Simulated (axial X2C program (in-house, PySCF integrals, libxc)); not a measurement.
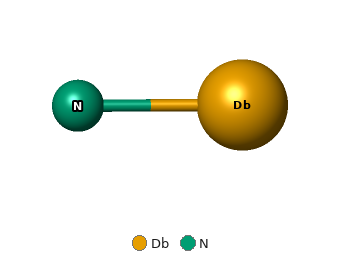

**Figure 1.** The molecule at the reference distance of 1.735 Å.

Relativistic diatomic calculation for DbN

DbN, single determinant with Ω = 0. The distance is the PBE0 minimum at charge 0. Computed at this level: expectation values, HF and Kohn-Sham, two-component X2C with atomic mean-field Coulomb and Gaunt terms, Db dyall-cv3z, N dyall-av3z (cores contracted) (axial X2C program (in-house, PySCF integrals, libxc)).

### The input
```
{"zs": [105, 7], "q": 0, "bas": ["dyall-cv3z", "dyall-av3z"], "r0": 1.96, "levels": ["PBE0", "HF", "PBE50", "BHandHLYP", "r2SCAN"], "nst": 3}
```

The line is the task of a batch: nuclear charges, charge, bases, the levels to run, a first guess of the distance and further settings. This report covers the levels named above. The log is that of the reference distance, started from orbitals converged before.

Launched within a batch (the task file carries these settings):
```bash
python <driver script> task.json out
```

### The program's output
```
two-component X2C + atomic mean field  PBE0
basis functions 279  fitting functions 1244  grid points 5074
iter        total energy     max residual
   1     -39697.966867629     1.15e-05
   2     -39697.966867640     1.35e-05
   3     -39697.966867643     8.65e-06
   4     -39697.966867644     5.95e-06
converged
one-electron -53979.38271167  Coulomb 14744.03479942  exact exchange -156.25280432  xc functional -481.30232647  nuclear repulsion 224.17593661  atomic mean-field constant -49.23976122
```

### Expectation values by level of theory

| quantity | PBE0 | HF | PBE50 | BHandHLYP | r2SCAN |
| --- | --- | --- | --- | --- | --- |
| effective field for an electron dipole moment (GV/cm) | – | – | – | – | – |
| field gradient at the first nucleus (a.u.) | −18.9 | −17.9 | −18.2 | −18.9 | −19.7 |
| field gradient at the second nucleus (a.u.) | −0.675 | −0.909 | −0.747 | −0.769 | −0.625 |
| A∥/gI, first nucleus (MHz) | – | – | – | – | – |
| A∥/gI, second nucleus (MHz) | – | – | – | – | – |

Each column comes from one determinant, in a basis with contracted cores. A dash marks a value that vanishes by symmetry, wasn't computed or didn't converge. The spread over the levels shows only part of the uncertainty.

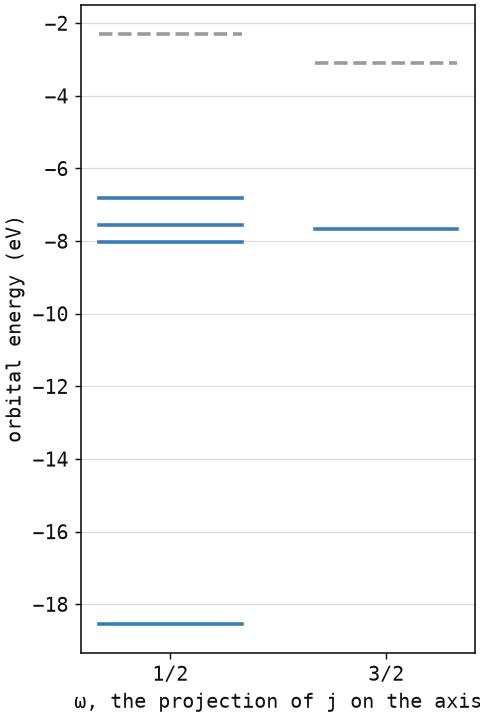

**Figure 2.** Orbital energies (PBE0) near the frontier at 1.74 Å, filled (solid) and empty (dashed); the Kramers partners at −ω are degenerate and not drawn. The highest filled spinor (1/2; 35 % Db d, 33 % Db s) lies at −6.80 eV, the lowest empty one (3/2; 93 % Db d, 3 % N d) at −3.09 eV.

### Key numbers

```
   quantity                                                                 value
    outcome                                                             converged
   hardware  1 thread of Arm Neoverse V2, 24 GiB of memory available, shared host
  wall time                                                                 5.3 s
peak memory                                                              0.56 GiB
```
